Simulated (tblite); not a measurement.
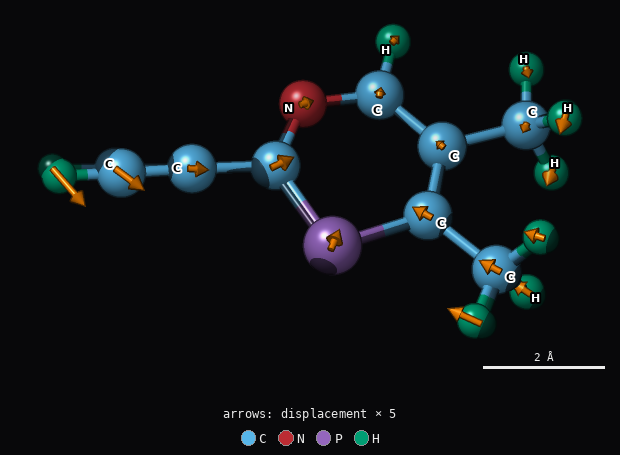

A relaxation of C8H8NP. The starting structure is drawn faded, the final one solid; orange arrows show the displacements, magnified 5 times. The two geometries are superimposed by the best rigid fit.

The picture is a ball-and-stick view, seen at a tilt.

Level of theory: GFN2-xTB geometry optimisation, gas phase in tblite 0.8.0. 

Q: What happened in the run?

A: The atom that moves furthest after the best rigid fit is an H atom (0.18 Å). By element the largest moves are H 0.18 Å, C 0.13 Å, P 0.09 Å, N 0.06 Å. Among the contacts that change: C–P 1.855 → 1.749 Å, C–P 1.819 → 1.764 Å, C–N 1.353 → 1.313 Å, C–C 1.413 → 1.396 Å. Among the angles between lasting bonds that change: C–C–P 118.4° → 115.9°, C–C–H 112.6° → 110.5°, N–C–C 129.0° → 127.0°. After 47 geometry steps the energy has fallen by 30.2 kJ/mol.
